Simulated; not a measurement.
Geometry relaxation of Y₂SN (part 1 of 3)

The run: geometry relaxation of Y₂SN (4 atoms in the cell). Method and program: DFT with PBE, PAW plane waves, no spin polarisation.

The structure is a generated one, with these elements put on the sites of a known structure type; it need not be a known phase. Figures and captions count atoms from 1; the log counts them from 0 in places.

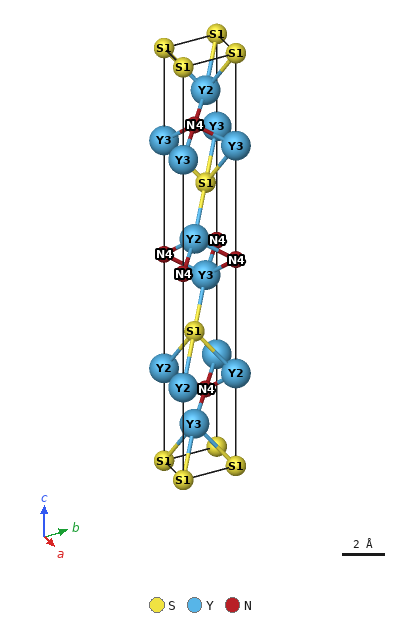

**Figure 1.** The input geometry (ball-and-stick view of the cell 3 times as large as that of the calculation, set on its symmetry axes, seen slightly off an axis; atoms are numbered from 1 in the order of the input).

Key numbers

- outcome: converged
- space group (tolerance 0.01 Å): R-3m (166)
- electrons treated: 33
- free energy: −8990.8437 eV
- Fermi energy: 13.176 eV
- pressure: 5.01 GPa
- final volume: 68.46 Å³
- electronic character: metal
- largest force (length of the vector) at the end: 0.006 eV/Å
- final cell: a = 3.585 Å, b = 3.585 Å, c = 6.491 Å, α = 106.03°, β = 90.00°, γ = 120.00°
- hardware: 2 threads of an x86-64 CPU, shared host
- wall time: 50 s (CPU time 86 s)
- peak memory: 0.46 GiB

Warnings of the run: the structure was made exactly symmetric. The cell holds an odd number of electrons but the run has no spin polarisation, so it comes out as a metal. The cell was relaxed to the target pressure of the input; what is minimised is then the enthalpy E + pV.

Input file
```yaml
crystal:
  lattice:
    - [3.571355, 0.0, 0.0]
    - [-1.785677, 3.092888, 0.0]
    - [0.0, -2.061923, 6.853071]
  atoms:
    - { symbol: S, position: [0.0, 0.0, 0.0] }
    - { symbol: "Y", position: [0.22397, 0.44794, 0.67191] }
    - { symbol: "Y", position: [0.77603, 0.55206, 0.32809] }
    - { symbol: "N", position: [0.5, 0.0, 0.5] }
  symmetry: { tolerance: 0.0003 }
kpoints:
  mp_grid: { grid: [7, 7, 7], shift: [0, 0, 0] }
magnetization:
  spin_polarized: false
scf:
  occupations: { method: gaussian, width: 0.0208 }
  lower_state_search: "off"
hamiltonian:
  pseudopotentials: { kind: paw }
  xc: pbe
basis:
  ecutwfc: 420
  fft_grid_basis: typed
relax:
  max_steps: 40
  cell: { p_target: 5.0 }
  f_tol: 0.03
output:
  forces: true
  stress: true
  eigenvalues: true
  bader: true
  populations: true
  elf: true
  write_potential: true
  volumetric_format: npy
  dos:
    e_range: [-12, 8]
    de: 0.05
    projected: { site_lists: { "N": ["N"], S: [S], "Y": ["Y"] } }
  write_density: true
checkpoint:
  read: saved_state
```

Launched with:
```bash
dft run input.yaml --threads 2 --pin off --max-ram 2560MiB --backend cpu --events-out ev --progress --plain --runs-dir out
```

The program's output
```
Warning: crystal.lattice misses the space group found at crystal.symmetry.tolerance 3.0e-4 in a digit that the deck types, which is why this is a warning: making the lattice exact moves one of its numbers by a whole unit of that number's last typed decimal, or more. The operation that it misses by the most changes a squared length by the fraction 2.38e-6. The run uses the lattice that is a stretch of the typed one, with no rotation, onto the one that keeps every operation to a double's rounding (on a very oblique basis the stretch itself rounds by more); the deck's lattice vector that moved farthest moved by 2.29e-6 Å. To run the lattice as typed, set crystal.symmetry.tolerance under 3.37e-7, the least fraction by which an operation that the lattice misses changes a squared length (the same key also sets how far an atom may lie from its image, so lowering it can lose operations that the atoms keep only within it), or set crystal.symmetry.detect: false (a key that needs symmetry detection or time reversal refuses this as the deck is read). crystal.lattice made exact, in Å and degrees: [[3.5713572193740637, -2.8867514200221035e-7, -8.685535040053062e-8], [-1.785678359687038, 3.0928862223044202, -4.831050268083653e-7], [8.903597889431452e-15, -2.0619228853116023, 6.8530713510221055]]. Pasted over the deck's crystal.lattice, beside positions in fractional coordinates, it runs the same cell (given as lengths and angles, that cell in the form's own orientation, a rigid turn of the misfit's size from the one run here, for which a checkpoint.post_process_only pass over this run's state can be refused: where this run relaxes nothing, give such a pass this deck's own crystal.lattice, as typed; behind a relaxation, as crystal.lattice, the state's own cell, identity.cell in its checkpoint.json), and a matrix so pasted ends this notice, except on a very skew basis of the lattice, where the rounding of the pasted numbers themselves can read as a misfit: the cell is then moved again, and that move is told again. The lattice as run is in this notice's lattice.as_run_ang field (Run.prep()["deck_notices"] in Python, the deck_notice line of an events file, deck_notices of dft run --dry-run=json, or deck_notices in record.json in the deck's checkpoint.write directory).
Warning: checkpoint.read: basis.xc_grid differs: saved 1, current 2 (points along each axis for each point of the dense box; where the key is left out runs that use forces, runs that use the stress, dielectric runs by a finite field, finite-displacement phonons, runs of phonons.displacement_patterns under a GGA or a meta-GGA, phonons by method: dfpt, dielectric runs by the response, runs on support functions, runs on PAW files under a meta-GGA or a hybrid on one, runs at kind: all_electron or under a hybrid on a GGA, runs under a text's formulas of a gradient, and runs on PAW files that evaluate rPW86 or Becke's exchange or LYP's correlation can take a finer level, which can go by the root key accuracy; a number is taken as typed: the saved number, typed, holds this deck to the state's level, where the deck is accepted there); the SCF iterates at this deck's level from the saved density; a trajectory continued from that state goes on on another energy surface; basis.xc_grid: 1, typed and accepted, keeps it on the saved one
Engine: dft, x86_64-unknown-linux-gnu
Pseudopotentials: kind: paw
Pseudopotential: S, paw, valence charge 6, recommended cutoff 420 eV (normal), S.paw
Pseudopotential: Y, paw, valence charge 11, recommended cutoff 420 eV (normal), Y.paw
Pseudopotential: N, paw, valence charge 5, recommended cutoff 420 eV (normal), N.paw
Functional definition: PBE
  parameter kappa = 0.804
  parameter beta = 0.06672455060314922
  exchange = pbe_x(kappa = kappa, mu = beta*pi^2/3)
  correlation = pbe_c(beta = beta)
Crystal: 4 atoms, lattice volume = 75.698 Å³
Basis set: ecut = 420 eV, 1451 PW (Γ), exchange–correlation on 48×48×96 points (8 copies of the dense FFT grid, shifted against one another)
Bands: 21, of which v1, the nominal top of the filled ones, is band 17 counted from 1 (16 counted from 0)
Symmetry: 12 space group operations
Space group: R-3m (ITA 166), of the structure as read, at distance tolerance 1.3e-3 Å
k-points: 44 of 343
Non-local potential: S, projectors of the file, l = 0: 2, l = 1: 2, l = 2: 2
Non-local potential: Y, projectors of the file, l = 0: 3, l = 1: 2, l = 2: 2, l = 3: 1
Non-local potential: N, projectors of the file, l = 0: 2, l = 1: 2, l = 2: 1
PAW form: soft (Blöchl's): semilocal exchange-correlation on the pseudo side does not see the compensation charge
PAW one-centre angular grid: S, 110 points (default); XC on 64 Gauss nodes
PAW one-centre angular grid: Y, 590 points (default); XC on 64 Gauss nodes
PAW one-centre angular grid: N, 110 points (default); XC on 64 Gauss nodes
Initial density: read from a saved state, or passed on in memory by an earlier SCF of this step, an earlier step, the calling program or the single point that the run made first
Initial wavefunctions: pseudopotential atomic-orbital guess
Functional: x = pbe(κ = 0.804, μ = 0.2195149727645171), c = pbe(β = 0.06672455060314922)
iter 1 solved again at ethr=4.86e-7 eV; its pass at ethr=3.10e-3 eV (dr2=1.61e-4 eV) is discarded
SCF iter   1: F=—  HF=-8989.644830 eV  |F-HF|=—  |Δ(HF+E_count)|=         —  Δρ=3.96e-4  dr2=2.33e-4  ethr=4.86e-7  ⟨swp⟩=3.2  Hψ=6733  notcnv=0
preconditioner: auto → Kerker (q_TF=auto, 2.376 Å⁻¹)  [metal: Δε(μ)=0.010 eV  Ē_g=14.880 eV  σ=0.021 eV  W_gap=0.27  n_scr=22 (ndim 8)  ℏωp=23.0 eV  f_vac=0.000  D(μ)=5.39/eV (n_scr^D=48)]
SCF iter   2: F=—  HF=-8989.644872 eV  |F-HF|=—  |Δ(HF+E_count)|=   4.20e-5  Δρ=2.10e-4  dr2=5.54e-5  ethr=4.86e-7  ⟨swp⟩=1.4  Hψ=947  notcnv=0
SCF iter   3: F=—  HF=-8989.644928 eV  |F-HF|=—  |Δ(HF+E_count)|=   5.58e-5  Δρ=7.36e-5  dr2=1.61e-5  ethr=1.68e-7  ⟨swp⟩=1.0  Hψ=924  notcnv=0
SCF iter   4: F=—  HF=-8989.644926 eV  |F-HF|=—  |Δ(HF+E_count)|=   1.60e-6  Δρ=3.84e-5  dr2=1.89e-6  ethr=4.87e-8  ⟨swp⟩=2.4  Hψ=1240  notcnv=0
SCF iter   5: F=—  HF=-8989.644926 eV  |F-HF|=—  |Δ(HF+E_count)|=   8.36e-8  Δρ=2.09e-5  dr2=3.36e-7  ethr=5.74e-9  ⟨swp⟩=2.0  Hψ=1218  notcnv=0
SCF iter   6: F=-8989.644926 eV  HF=-8989.644926 eV  |F-HF|=1.51e-8  |Δ(HF+E_count)|=   4.23e-8  Δρ=4.53e-6  dr2=3.46e-8  ethr=3.03e-10  ⟨swp⟩=8.4  Hψ=5343  notcnv=0
SCF 1 converged in 6 iterations: F = -8989.644926 eV  dr2 = 3.46e-8
  greatest PAW one-centre occupation: 0.993 electrons in one spin orbital (limit 2), on the Y atom at site 2 (counted from 0), in its partial waves of l = 0
relax step   1: F+E_penalty+E_count = -8989.64492622 eV  Δ(F+E_penalty+E_count) = +0.000e0 eV  max|allowed force component| = 4.231e0 eV/Å  Δτ_max = 0.0000 Å  P = +0.297 GPa  Ω = 75.698 Å³  (6 SCF iters, dr2 threshold 1.00e-7 eV, accepted)
Crystal: 4 atoms, lattice volume = 73.571 Å³
Basis set: ecut = 420 eV, 1439 PW (Γ), exchange–correlation on 48×48×96 points (8 copies of the dense FFT grid, shifted against one another)
Initial density: handed on by an earlier stage of this run
Initial wavefunctions: those handed on with the density
iter 1 solved again at ethr=1.33e-3 eV; its pass at ethr=3.10e-3 eV (dr2=4.38e-1 eV) is discarded
SCF iter   1: F=—  HF=-8990.750437 eV  |F-HF|=—  |Δ(HF+E_count)|=         —  Δρ=1.98e-2  dr2=4.51e-1  ethr=1.33e-3  ⟨swp⟩=1.0  Hψ=6121  notcnv=0
preconditioner: auto → none  [insulator: Δε(μ)=0.051 eV  Ē_g=15.104 eV  σ=0.021 eV  W_gap=0.70  n_scr=16 (ndim 8)  ℏωp=23.3 eV  f_vac=0.000  D(μ)=1.67/eV (n_scr^D=4)  ε∞_Penn≈3.4]
SCF iter   2: F=—  HF=-8990.662177 eV  |F-HF|=—  |Δ(HF+E_count)|=   8.83e-2  Δρ=4.91e-3  dr2=9.39e-3  ethr=1.33e-3  ⟨swp⟩=3.1  Hψ=1611  notcnv=0
SCF iter   3: F=—  HF=-8990.661027 eV  |F-HF|=—  |Δ(HF+E_count)|=   1.15e-3  Δρ=2.26e-3  dr2=1.61e-3  ethr=2.85e-5  ⟨swp⟩=2.9  Hψ=2002  notcnv=0  defer=21
SCF iter   4: F=—  HF=-8990.661287 eV  |F-HF|=—  |Δ(HF+E_count)|=   2.59e-4  Δρ=8.32e-4  dr2=3.90e-4  ethr=4.89e-6  ⟨swp⟩=2.5  Hψ=1389  notcnv=0  defer=21
SCF iter   5: F=—  HF=-8990.661302 eV  |F-HF|=—  |Δ(HF+E_count)|=   1.54e-5  Δρ=1.58e-4  dr2=1.00e-5  ethr=1.18e-6  ⟨swp⟩=2.2  Hψ=1327  notcnv=0  defer=21
SCF iter   6: F=-8990.661308 eV  HF=-8990.661308 eV  |F-HF|=9.27e-8  |Δ(HF+E_count)|=   6.25e-6  Δρ=1.70e-5  dr2=1.11e-7  ethr=1.21e-9  ⟨swp⟩=8.9  Hψ=6893  notcnv=0
SCF 2 converged in 6 iterations: F = -8990.661308 eV  dr2 = 1.11e-7
relax step   2: F+E_penalty+E_count = -8990.66130838 eV  Δ(F+E_penalty+E_count) = -1.016e0 eV  max|allowed force component| = 4.990e-1 eV/Å  Δτ_max = 0.1993 Å  P = -3.041 GPa  Ω = 73.571 Å³  energy of the carried Pulay correction = +1.547e-3 eV  (6 SCF iters, dr2 threshold 4.00e-7 eV, accepted)
Crystal: 4 atoms, lattice volume = 70.776 Å³
Basis set: ecut = 420 eV, 1353 PW (Γ), exchange–correlation on 48×48×96 points (8 copies of the dense FFT grid, shifted against one another)
iter 1 solved again at ethr=2.22e-5 eV; its pass at ethr=3.10e-3 eV (dr2=7.33e-3 eV) is discarded
SCF iter   1: F=—  HF=-8990.859542 eV  |F-HF|=—  |Δ(HF+E_count)|=         —  Δρ=3.37e-3  dr2=7.61e-3  ethr=2.22e-5  ⟨swp⟩=2.0  Hψ=6666  notcnv=0
preconditioner: auto → none  [insulator: Δε(μ)=0.030 eV  Ē_g=15.350 eV  σ=0.021 eV  W_gap=0.61  n_scr=16 (ndim 8)  ℏωp=23.8 eV  f_vac=0.000  D(μ)=2.39/eV (n_scr^D=22)  ε∞_Penn≈3.4]
SCF iter   2: F=—  HF=-8990.858494 eV  |F-HF|=—  |Δ(HF+E_count)|=   1.05e-3  Δρ=1.62e-3  dr2=1.06e-3  ethr=2.22e-5  ⟨swp⟩=2.0  Hψ=1364  notcnv=0
SCF iter   3: F=—  HF=-8990.858594 eV  |F-HF|=—  |Δ(HF+E_count)|=   1.01e-4  Δρ=3.92e-4  dr2=1.19e-4  ethr=3.22e-6  ⟨swp⟩=2.6  Hψ=1585  notcnv=0
SCF iter   4: F=—  HF=-8990.858614 eV  |F-HF|=—  |Δ(HF+E_count)|=   1.98e-5  Δρ=9.30e-5  dr2=5.37e-6  ethr=3.62e-7  ⟨swp⟩=2.0  Hψ=1497  notcnv=0
iter 5 did not close the SCF: its close was put off for the readings that it lacked (scf_convergence_deferred on its scf_iter line)
SCF iter   5: F=-8990.858615 eV  HF=-8990.858615 eV  |F-HF|=6.93e-8  |Δ(HF+E_count)|=   7.28e-7  Δρ=2.88e-5  dr2=3.49e-7  ethr=1.63e-8  ⟨swp⟩=2.0  Hψ=1546  notcnv=0
SCF iter   6: F=-8990.858615 eV  HF=-8990.858615 eV  |F-HF|=1.98e-9  |Δ(HF+E_count)|=   1.61e-7  Δρ=4.92e-6  dr2=9.78e-9  ethr=1.06e-9  ⟨swp⟩=6.0  Hψ=5570  notcnv=0
SCF 3 converged in 6 iterations: F = -8990.858615 eV  dr2 = 9.78e-9
relax step   3: F+E_penalty+E_count = -8990.85861502 eV  Δ(F+E_penalty+E_count) = -1.973e-1 eV  max|allowed force component| = 1.099e-1 eV/Å  Δτ_max = 0.0409 Å  P = +0.891 GPa  Ω = 70.776 Å³  energy of the carried Pulay correction = +3.649e-3 eV  (6 SCF iters, dr2 threshold 4.00e-7 eV, accepted)
Crystal: 4 atoms, lattice volume = 68.319 Å³
Basis set: ecut = 420 eV, 1305 PW (Γ), exchange–correlation on 48×48×96 points (8 copies of the dense FFT grid, shifted against one another)
iter 1 solved again at ethr=1.08e-5 eV; its pass at ethr=3.10e-3 eV (dr2=3.55e-3 eV) is discarded
SCF iter   1: F=—  HF=-8990.841605 eV  |F-HF|=—  |Δ(HF+E_count)|=         —  Δρ=2.41e-3  dr2=3.77e-3  ethr=1.08e-5  ⟨swp⟩=2.0  Hψ=6648  notcnv=0
preconditioner: auto → none  [insulator: Δε(μ)=0.036 eV  Ē_g=15.480 eV  σ=0.021 eV  W_gap=0.61  n_scr=16 (ndim 8)  ℏωp=24.2 eV  f_vac=0.000  D(μ)=2.10/eV (n_scr^D=16)  ε∞_Penn≈3.4]
SCF iter   2: F=—  HF=-8990.841112 eV  |F-HF|=—  |Δ(HF+E_count)|=   4.93e-4  Δρ=9.36e-4  dr2=3.48e-4  ethr=1.08e-5  ⟨swp⟩=2.0  Hψ=1298  notcnv=0
SCF iter   3: F=—  HF=-8990.841151 eV  |F-HF|=—  |Δ(HF+E_count)|=   3.89e-5  Δρ=3.05e-4  dr2=4.28e-5  ethr=1.06e-6  ⟨swp⟩=2.4  Hψ=1298  notcnv=0
SCF iter   4: F=—  HF=-8990.841163 eV  |F-HF|=—  |Δ(HF+E_count)|=   1.17e-5  Δρ=5.92e-5  dr2=4.10e-6  ethr=1.30e-7  ⟨swp⟩=2.0  Hψ=1486  notcnv=0
iter 5 did not close the SCF: its close was put off for the readings that it lacked (scf_convergence_deferred on its scf_iter line)
SCF iter   5: F=-8990.841162 eV  HF=-8990.841162 eV  |F-HF|=4.92e-8  |Δ(HF+E_count)|=   6.47e-7  Δρ=2.29e-5  dr2=1.60e-7  ethr=1.24e-8  ⟨swp⟩=2.0  Hψ=1547  notcnv=0
SCF iter   6: F=-8990.841162 eV  HF=-8990.841162 eV  |F-HF|=8.77e-10  |Δ(HF+E_count)|=   8.38e-8  Δρ=2.90e-6  dr2=3.00e-9  ethr=4.84e-10  ⟨swp⟩=5.5  Hψ=5275  notcnv=0
SCF 4 converged in 6 iterations: F = -8990.841162 eV  dr2 = 3.00e-9
relax step   4: F+E_penalty+E_count = -8990.84116202 eV  Δ(F+E_penalty+E_count) = +1.745e-2 eV  max|allowed force component| = 1.070e-2 eV/Å  Δτ_max = 0.0245 Å  P = +5.349 GPa  Ω = 68.319 Å³  energy of the carried Pulay correction = +5.565e-3 eV  (6 SCF iters, dr2 threshold 4.00e-7 eV, accepted)
Crystal: 4 atoms, lattice volume = 68.466 Å³
Basis set: ecut = 420 eV, 1311 PW (Γ), exchange–correlation on 48×48×96 points (8 copies of the dense FFT grid, shifted against one another)
iter 1 solved again at ethr=2.61e-7 eV; its pass at ethr=3.10e-3 eV (dr2=8.62e-5 eV) is discarded
SCF iter   1: F=—  HF=-8990.846276 eV  |F-HF|=—  |Δ(HF+E_count)|=         —  Δρ=2.76e-4  dr2=7.00e-5  ethr=2.61e-7  ⟨swp⟩=2.9  Hψ=5865  notcnv=0
preconditioner: auto → none  [insulator: Δε(μ)=0.037 eV  Ē_g=15.475 eV  σ=0.021 eV  W_gap=0.60  n_scr=16 (ndim 8)  ℏωp=24.2 eV  f_vac=0.000  D(μ)=1.95/eV (n_scr^D=16)  ε∞_Penn≈3.4]
SCF iter   2: F=—  HF=-8990.846251 eV  |F-HF|=—  |Δ(HF+E_count)|=   2.51e-5  Δρ=1.11e-4  dr2=5.81e-6  ethr=2.12e-7  ⟨swp⟩=2.0  Hψ=1560  notcnv=0
SCF iter   3: F=—  HF=-8990.846251 eV  |F-HF|=—  |Δ(HF+E_count)|=   3.78e-8  Δρ=5.39e-5  dr2=8.79e-7  ethr=1.76e-8  ⟨swp⟩=2.2  Hψ=1466  notcnv=0
iter 4 did not close the SCF: its close was put off for the readings that it lacked (scf_convergence_deferred on its scf_iter line)
SCF iter   4: F=-8990.846252 eV  HF=-8990.846252 eV  |F-HF|=5.35e-8  |Δ(HF+E_count)|=   4.15e-7  Δρ=2.18e-5  dr2=1.50e-7  ethr=2.66e-9  ⟨swp⟩=1.5  Hψ=947  notcnv=0
iter 5 did not close the SCF: its close was put off for the readings that it lacked (scf_convergence_deferred on its scf_iter line)
SCF iter   5: F=-8990.846252 eV  HF=-8990.846252 eV  |F-HF|=2.09e-9  |Δ(HF+E_count)|=   6.80e-8  Δρ=4.11e-6  dr2=5.34e-9  ethr=4.55e-10  ⟨swp⟩=2.6  Hψ=1571  notcnv=0
SCF iter   6: F=-8990.846252 eV  HF=-8990.846252 eV  |F-HF|=2.55e-11  |Δ(HF+E_count)|=   2.77e-9  Δρ=3.89e-7  dr2=5.04e-11  ethr=1.62e-11  ⟨swp⟩=4.6  Hψ=4759  notcnv=0
SCF 5 converged in 6 iterations: F = -8990.846252 eV  dr2 = 5.04e-11
relax step   5: F+E_penalty+E_count = -8990.84625189 eV  Δ(F+E_penalty+E_count) = -5.090e-3 eV  max|allowed force component| = 3.366e-2 eV/Å  Δτ_max = 0.0016 Å  P = +5.069 GPa  Ω = 68.466 Å³  energy of the carried Pulay correction = +5.448e-3 eV  (6 SCF iters, dr2 threshold 4.00e-7 eV, accepted)
Crystal: 4 atoms, lattice volume = 68.493 Å³
iter 1 solved again at ethr=5.75e-7 eV; its pass at ethr=3.10e-3 eV (dr2=1.90e-4 eV) is discarded
SCF iter   1: F=—  HF=-8990.847151 eV  |F-HF|=—  |Δ(HF+E_count)|=         —  Δρ=3.39e-4  dr2=1.86e-4  ethr=5.75e-7  ⟨swp⟩=1.2  Hψ=4758  notcnv=0
preconditioner: auto → none  [insulator: Δε(μ)=0.032 eV  Ē_g=15.475 eV  σ=0.021 eV  W_gap=0.53  n_scr=16 (ndim 8)  ℏωp=24.2 eV  f_vac=0.000  D(μ)=1.93/eV (n_scr^D=16)  ε∞_Penn≈3.4]
SCF iter   2: F=—  HF=-8990.847111 eV  |F-HF|=—  |Δ(HF+E_count)|=   3.95e-5  Δρ=8.12e-5  dr2=3.59e-6  ethr=5.63e-7  ⟨swp⟩=2.5  Hψ=1470  notcnv=0
SCF iter   3: F=—  HF=-8990.847102 eV  |F-HF|=—  |Δ(HF+E_count)|=   9.07e-6  Δρ=3.12e-5  dr2=2.87e-7  ethr=1.09e-8  ⟨swp⟩=2.0  Hψ=1557  notcnv=0
iter 4 did not close the SCF: its close was put off for the readings that it lacked (scf_convergence_deferred on its scf_iter line)
SCF iter   4: F=-8990.847102 eV  HF=-8990.847102 eV  |F-HF|=4.58e-9  |Δ(HF+E_count)|=   1.85e-8  Δρ=9.67e-6  dr2=3.10e-8  ethr=8.70e-10  ⟨swp⟩=2.7  Hψ=1591  notcnv=0
iter 5 did not close the SCF: its close was put off for the readings that it lacked (scf_convergence_deferred on its scf_iter line)
SCF iter   5: F=-8990.847102 eV  HF=-8990.847102 eV  |F-HF|=6.95e-10  |Δ(HF+E_count)|=   3.71e-9  Δρ=1.93e-6  dr2=1.07e-9  ethr=9.41e-11  ⟨swp⟩=3.0  Hψ=1689  notcnv=0
SCF iter   6: F=-8990.847102 eV  HF=-8990.847102 eV  |F-HF|=0.00e0  |Δ(HF+E_count)|=  8.11e-10  Δρ=1.72e-7  dr2=1.14e-11  ethr=3.25e-12  ⟨swp⟩=4.0  Hψ=4495  notcnv=0
SCF 6 converged in 6 iterations: F = -8990.847102 eV  dr2 = 1.14e-11
relax step   6: F+E_penalty+E_count = -8990.84710231 eV  Δ(F+E_penalty+E_count) = -8.504e-4 eV  max|allowed force component| = 1.945e-2 eV/Å  Δτ_max = 0.0028 Å  P = +4.979 GPa  Ω = 68.493 Å³  energy of the carried Pulay correction = +5.427e-3 eV  (6 SCF iters, accepted)
Basis set: ecut = 420 eV, 1311 PW (Γ), exchange–correlation on 48×48×90 points (8 copies of the dense FFT grid, shifted against one another)
Initial wavefunctions: pseudopotential atomic-orbital guess (no wavefunctions were taken with the density)
iter 1 solved again at ethr=5.57e-7 eV; its pass at ethr=3.10e-3 eV (dr2=1.84e-4 eV) is discarded
```
